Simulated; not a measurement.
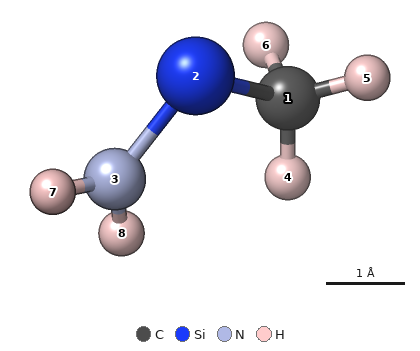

*The structure as given in the input (ball-and-stick view, seen at an oblique angle; atoms are numbered from 1 in the order of the input).*

Bond lengths as drawn: C–H 1.09 to 1.10 Å, C–Si 1.90 Å, H–N 1.01 Å and N–Si 1.71 Å.

## Geometry relaxation of CH$_{5}$NSi (charge +1) (part 1 of 2)

The run: geometry relaxation of CH$_{5}$NSi, charge +1, multiplicity 2. Method and program: wB97X-V/def2-SVP, UKS.

The geometry comes from this level: PBE0-D4/def2-TZVP. Figures and captions count atoms from 1; the log counts them from 0 in places.

**The input**
```yaml
crystal:
  periodic: [false, false, false]
  atoms:
    - symbol: C
      position_ang: [-0.660000, 0.824700, -0.552100]
    - symbol: Si
      position_ang: [0.963800, 0.653800, 0.427700]
    - symbol: "N"
      position_ang: [0.932200, -1.034400, 0.690700]
    - symbol: H
      position_ang: [-1.026400, -0.101800, -1.004300]
    - symbol: H
      position_ang: [-0.562500, 1.583400, -1.334100]
    - symbol: H
      position_ang: [-1.431400, 1.195000, 0.135900]
    - symbol: H
      position_ang: [1.651200, -1.501900, 1.220100]
    - symbol: H
      position_ang: [0.225200, -1.675700, 0.360300]
basis:
  gaussian:
    orbitals: def2-SVP
hamiltonian:
  xc: {name: wB97X-V}
relax: {}
magnetization:
  spin_polarized: true
  initial_magnetization: 1
total_charge: 1
```

Command:
```bash
dft run molecule.yaml --threads 1 --pin off --max-ram 3480MiB --events-out events.jsonl --progress --plain --runs-dir runs
```

**The program's output**
```
The last accepted step is kept in runs//last_step.txt (removed where the run ends without a failure and the disk answers)
Functional definition: wB97X-V
  name "wB97X-V"
  parameter omega = 0.3/bohr
  parameter cx = 0.167
  parameter cx1 = 0.603
  parameter cx2 = 1.194
  parameter css0 = 0.556
  parameter css1 = -0.257
  parameter cos0 = 1.219
  parameter cos1 = -1.850
  parameter b = 6.0
  parameter c = 0.01
  exchange = spin_sum(e_x_unif_sr(omega)*poly(b97_u_x, 1 - cx, cx1, cx2)) + cx*exact_x_sr(omega) + exact_x_lr(omega)
  correlation = spin_sum(e_c_pw_same_spin*poly(b97_u_same, css0, css1))
      + integral(e_c_pw_opposite_spin*poly(b97_u_opposite, cos0, cos1)) + vv10(b, c)
767 factors; integrals over basis functions are off by at most 3.9e-4 eV
268 factors; integrals over basis functions are off by at most 4.7e-7 eV
mean field evaluation 1: about -10459.5709 eV, gradient 5.1e1 eV
mean field evaluation 2: about -10457.2614 eV, gradient 5.4e1 eV
mean field evaluation 4: about -10471.0775 eV, gradient 2.4e0 eV
mean field evaluation 8: about -10471.1211 eV, gradient 1.3e-1 eV
mean field evaluation 16: about -10471.1214 eV, gradient 3.4e-4 eV
mean field -10471.12142015 eV, -384.8066146095 hartree, gradient 2.8e-5 eV, S^2 0.755296; 0 other end points of the search recorded, 0 dependent functions left out
the calculation of the forces begins
reference -10471.12141924 eV, -384.8066145760 hartree; 16, 15 occupied and 55, 56 virtual orbitals, 767 factors
relax step   1: F+E_penalty+E_count = -10471.12142015 eV  Δ(F+E_penalty+E_count) = +0.000e0 eV  max|allowed force component| = 2.697e0 eV/Å  Δτ_max = 0.0000 Å  (33 SCF iters, accepted)
these checks for a lower state are left out or cut short: starts, cluster_reference, orbital_swaps, neighbouring_geometries, increment
767 factors; integrals over basis functions are off by at most 3.8e-4 eV
268 factors; integrals over basis functions are off by at most 4.9e-7 eV
mean field -10471.50659870 eV, -384.8207696602 hartree, gradient 2.5e-5 eV, S^2 0.754104; 0 other end points of the search recorded, 0 dependent functions left out
[... from here on the field's lines of each further geometry are left out, up to the last ...]
relax step   2: F+E_penalty+E_count = -10471.50659870 eV  Δ(F+E_penalty+E_count) = -3.852e-1 eV  max|allowed force component| = 1.252e0 eV/Å  Δτ_max = 0.1947 Å  (33 SCF iters, accepted)
relax step   3: F+E_penalty+E_count = -10471.55051324 eV  Δ(F+E_penalty+E_count) = -4.391e-2 eV  max|allowed force component| = 5.969e-1 eV/Å  Δτ_max = 0.0602 Å  (30 SCF iters, accepted)
relax step   4: F+E_penalty+E_count = -10471.54755786 eV  Δ(F+E_penalty+E_count) = +2.955e-3 eV  max|allowed force component| = 3.036e-1 eV/Å  Δτ_max = 0.1513 Å  (35 SCF iters, rejected (line search))
relax step   5: F+E_penalty+E_count = -10471.56985992 eV  Δ(F+E_penalty+E_count) = -1.935e-2 eV  max|allowed force component| = 1.026e-1 eV/Å  Δτ_max = 0.0732 Å  (30 SCF iters, accepted)
relax step   6: F+E_penalty+E_count = -10471.55900972 eV  Δ(F+E_penalty+E_count) = +1.085e-2 eV  max|allowed force component| = 4.322e-1 eV/Å  Δτ_max = 0.0975 Å  (32 SCF iters, rejected (line search))
relax step   7: F+E_penalty+E_count = -10471.57210034 eV  Δ(F+E_penalty+E_count) = -2.240e-3 eV  max|allowed force component| = 3.407e-2 eV/Å  Δτ_max = 0.0289 Å  (30 SCF iters, accepted)
relax step   8: F+E_penalty+E_count = -10471.57230465 eV  Δ(F+E_penalty+E_count) = -2.043e-4 eV  max|allowed force component| = 9.182e-2 eV/Å  Δτ_max = 0.0214 Å  (30 SCF iters, accepted)
relax step   9: F+E_penalty+E_count = -10471.57265148 eV  Δ(F+E_penalty+E_count) = -3.468e-4 eV  max|allowed force component| = 2.868e-2 eV/Å  Δτ_max = 0.0235 Å  (30 SCF iters, accepted)
relax step  10: F+E_penalty+E_count = -10471.57273858 eV  Δ(F+E_penalty+E_count) = -8.710e-5 eV  max|allowed force component| = 3.148e-2 eV/Å  Δτ_max = 0.0208 Å  (31 SCF iters, accepted)
relax step  11: F+E_penalty+E_count = -10471.57286353 eV  Δ(F+E_penalty+E_count) = -1.250e-4 eV  max|allowed force component| = 3.443e-2 eV/Å  Δτ_max = 0.0186 Å  (30 SCF iters, accepted)
relax step  12: F+E_penalty+E_count = -10471.57293999 eV  Δ(F+E_penalty+E_count) = -7.645e-5 eV  max|allowed force component| = 3.374e-2 eV/Å  Δτ_max = 0.0249 Å  (31 SCF iters, accepted)
relax step  13: F+E_penalty+E_count = -10471.57297897 eV  Δ(F+E_penalty+E_count) = -3.898e-5 eV  max|allowed force component| = 3.009e-2 eV/Å  Δτ_max = 0.0094 Å  (28 SCF iters, accepted)
relax step  14: F+E_penalty+E_count = -10471.57292172 eV  Δ(F+E_penalty+E_count) = +5.725e-5 eV  max|allowed force component| = 4.667e-2 eV/Å  Δτ_max = 0.0420 Å  (30 SCF iters, rejected (line search))
relax step  15: F+E_penalty+E_count = -10471.57309072 eV  Δ(F+E_penalty+E_count) = -1.117e-4 eV  max|allowed force component| = 1.951e-2 eV/Å  Δτ_max = 0.0206 Å  (30 SCF iters, accepted)
relax step  16: F+E_penalty+E_count = -10471.57313527 eV  Δ(F+E_penalty+E_count) = -4.455e-5 eV  max|allowed force component| = 2.043e-2 eV/Å  Δτ_max = 0.0153 Å  (31 SCF iters, accepted)
relax step  17: F+E_penalty+E_count = -10471.57317153 eV  Δ(F+E_penalty+E_count) = -3.627e-5 eV  max|allowed force component| = 2.915e-2 eV/Å  Δτ_max = 0.0184 Å  (30 SCF iters, accepted)
relax step  18: F+E_penalty+E_count = -10471.57321192 eV  Δ(F+E_penalty+E_count) = -4.039e-5 eV  max|allowed force component| = 3.513e-2 eV/Å  Δτ_max = 0.0171 Å  (31 SCF iters, accepted)
relax step  19: F+E_penalty+E_count = -10471.57324746 eV  Δ(F+E_penalty+E_count) = -3.554e-5 eV  max|allowed force component| = 3.527e-2 eV/Å  Δτ_max = 0.0208 Å  (30 SCF iters, accepted)
relax step  20: F+E_penalty+E_count = -10471.57319202 eV  Δ(F+E_penalty+E_count) = +5.545e-5 eV  max|allowed force component| = 3.335e-2 eV/Å  Δτ_max = 0.0182 Å  (30 SCF iters, rejected (line search))
relax step  21: F+E_penalty+E_count = -10471.57327943 eV  Δ(F+E_penalty+E_count) = -3.196e-5 eV  max|allowed force component| = 2.363e-2 eV/Å  Δτ_max = 0.0088 Å  (29 SCF iters, accepted)
relax step  22: F+E_penalty+E_count = -10471.57330523 eV  Δ(F+E_penalty+E_count) = -2.580e-5 eV  max|allowed force component| = 1.124e-2 eV/Å  Δτ_max = 0.0096 Å  (29 SCF iters, accepted)
the calculation of the forces begins
reference -10471.57331189 eV, -384.8232213247 hartree; 16, 15 occupied and 55, 56 virtual orbitals, 767 factors
relax step  23: F+E_penalty+E_count = -10471.57331273 eV  Δ(F+E_penalty+E_count) = -7.503e-6 eV  max|allowed force component| = 4.492e-3 eV/Å  Δτ_max = 0.0088 Å  (28 SCF iters, accepted)
767 factors; integrals over basis functions are off by at most 3.8e-4 eV
268 factors; integrals over basis functions are off by at most 4.9e-7 eV
mean field evaluation 160: about -10471.5733 eV, gradient 2.8e-4 eV
```

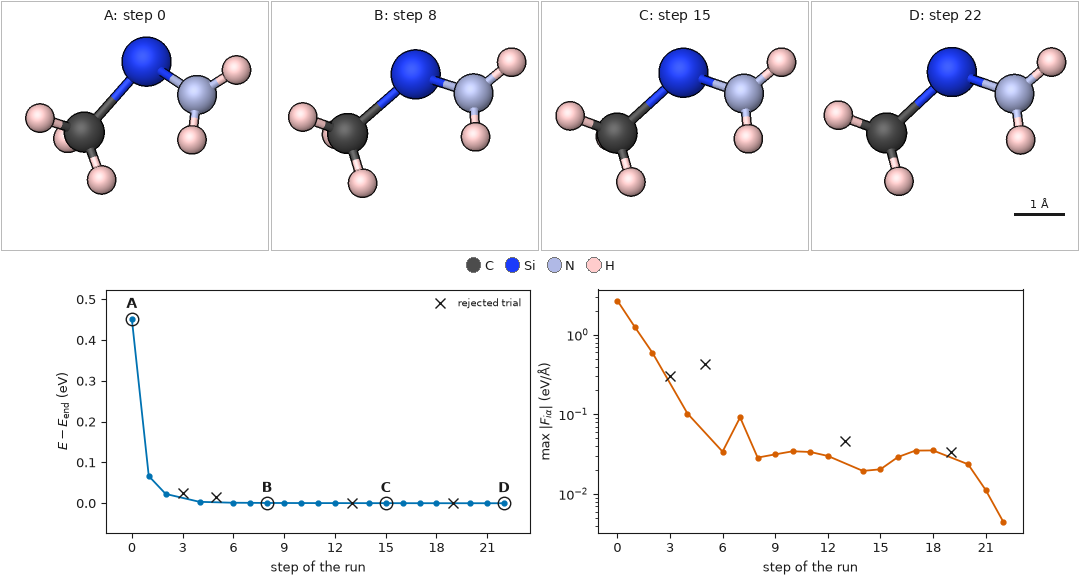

*Frames of the relaxation (ball-and-stick view, seen at a tilt) above the curves, on which the letters mark them (the first geometry is step 0 here and step 1 in the log).*

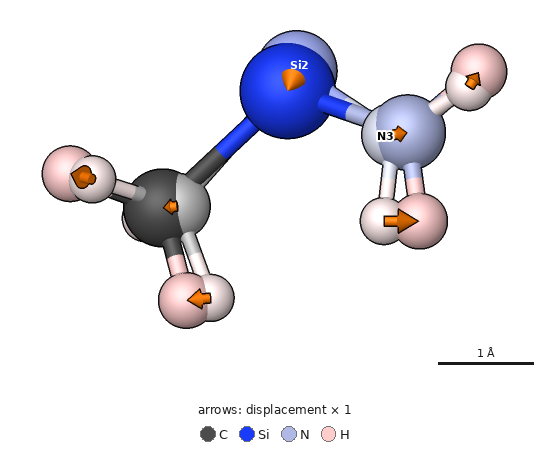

*Start (faint) and end (solid) with the displacements as orange arrows, at true length (ball-and-stick view, seen at a tilt). The two geometries are laid on each other by the best rigid fit.*

After 22 geometry steps the energy has fallen by 0.452 eV. The largest force component goes from 2.7 to 0.0045 eV/Å. The line search rejected the trial steps at points 3, 5, 13, 19 (counted from 0) and went back. H8 moves most after the best rigid fit: 0.38 Å. By element the largest moves are H 0.38 Å, Si 0.35 Å, N 0.16 Å, C 0.16 Å. Distances before and after: Si2–N3 1.709 → 1.660 Å, C1–Si2 1.904 → 1.856 Å, N3–H7 1.008 → 1.022 Å, C1–H4 1.094 → 1.104 Å. Among the angles that change: C1–Si2–N3 98.7° → 120.4°, Si2–C1–H4 115.0° → 109.1°, H4–C1–H6 108.0° → 110.3°. (Atoms are counted from 1 in the order of the input.)

```
mean field -10471.57331273 eV, -384.8232213554 hartree, gradient 2.4e-5 eV, S^2 0.753064; 1 other end points of the search recorded, 0 dependent functions left out
the calculation of the forces begins
reference -10471.57331189 eV, -384.8232213247 hartree; 16, 15 occupied and 55, 56 virtual orbitals, 767 factors
Total energy: -10471.57331189 eV, -384.8232213247 hartree
Atom 0 at    -0.770802     0.932842    -0.578710 Å, force     0.002340     0.002828     0.004492 eV/Å
Atom 1 at     0.670633     0.452309     0.486333 Å, force    -0.003859    -0.002174    -0.002990 eV/Å
Atom 2 at     1.031854    -1.148292     0.738200 Å, force     0.002541     0.003673    -0.000203 eV/Å
Atom 3 at    -1.240198     0.019481    -0.983598 Å, force     0.001560    -0.001204     0.000202 eV/Å
Atom 4 at    -0.422434     1.582167    -1.399747 Å, force    -0.000914    -0.001510    -0.000063 eV/Å
Atom 5 at    -1.497501     1.501148     0.026927 Å, force     0.000250    -0.000532    -0.001479 eV/Å
Atom 6 at     1.812755    -1.465128     1.316390 Å, force    -0.001717    -0.002410    -0.000205 eV/Å
Atom 7 at     0.507792    -1.931428     0.338405 Å, force    -0.000201     0.001329     0.000247 eV/Å
Dipole moment:     0.087167    -0.109665     0.064053 e Å
```

**Trajectory as extended XYZ (Å, eV, eV/Å), 23 frames, from step=1 to step=23**
```
8
Properties=species:S:1:pos:R:3:forces:R:3 step=1 energy=-10471.12142
C    -0.6600    0.8247   -0.5521    0.0018   1.5399  -0.0805
Si    0.9638    0.6538    0.4277   -1.6389  -2.6967  -0.6042
N     0.9322   -1.0344    0.6907    1.3207   1.9978   0.4844
H    -1.0264   -0.1018   -1.0043    0.4693  -0.5223   0.0796
H    -0.5625    1.5834   -1.3341   -0.0103   0.2181  -0.2280
H    -1.4314    1.1950    0.1359   -0.0769   0.1367   0.2807
H     1.6512   -1.5019    1.2201    0.3967  -0.5092   0.3346
H     0.2252   -1.6757    0.3603   -0.4624  -0.1643  -0.2666
8
Properties=species:S:1:pos:R:3:forces:R:3 step=2 energy=-10471.50660
C    -0.7269    0.9328   -0.6034    0.4448  -0.0093   0.3659
Si    0.8544    0.5260    0.3680   -0.5691  -1.1807  -0.1490
N     0.9958   -1.1216    0.7484    0.0743   1.2523  -0.1969
H    -1.0344   -0.0301   -1.0434   -0.0706  -0.0137  -0.0554
H    -0.5975    1.6982   -1.3812    0.1362   0.0298  -0.0192
H    -1.4788    1.2879    0.1222   -0.0258  -0.0218   0.0236
H     1.7607   -1.5258    1.2891    0.0441  -0.0200   0.0330
H     0.3188   -1.8243    0.4445   -0.0338  -0.0367  -0.0021
8
Properties=species:S:1:pos:R:3:forces:R:3 step=3 energy=-10471.55051
C    -0.7405    0.9383   -0.6098    0.3640  -0.1404   0.2431
Si    0.8177    0.4861    0.3480   -0.2550  -0.5257  -0.0749
N     1.0125   -1.1324    0.7496   -0.1023   0.5969  -0.1219
H    -1.0717   -0.0040   -1.0826   -0.0833   0.0832  -0.0417
H    -0.5630    1.7220   -1.3631    0.0427  -0.0327   0.0280
H    -1.4890    1.2953    0.1199   -0.0221  -0.0096  -0.0283
H     1.7922   -1.5077    1.2942   -0.0173   0.0254  -0.0338
H     0.3340   -1.8544    0.4881    0.0734   0.0029   0.0295
8
Properties=species:S:1:pos:R:3:forces:R:3 step=4 energy=-10471.54756 accepted=F
C    -0.7359    0.9370   -0.6144   -0.0658  -0.0594   0.1644
Si    0.7659    0.4642    0.3814    0.0457  -0.1536  -0.1698
N     1.0002   -1.1362    0.7797    0.1240   0.3036  -0.0984
H    -1.0713    0.0331   -1.1524   -0.0053  -0.0002  -0.0124
H    -0.5200    1.7472   -1.3293    0.0720  -0.0011   0.0538
H    -1.5265    1.2765    0.0787   -0.0076   0.0266  -0.0171
H     1.8697   -1.5080    1.1643    0.0023   0.0555   0.1764
H     0.3100   -1.8707    0.6361   -0.1653  -0.1715  -0.0969
```

The run behind this (8 atoms in its input) took 3.8 min on one thread of Arm Neoverse V1. The host was shared, and the program was a development build.
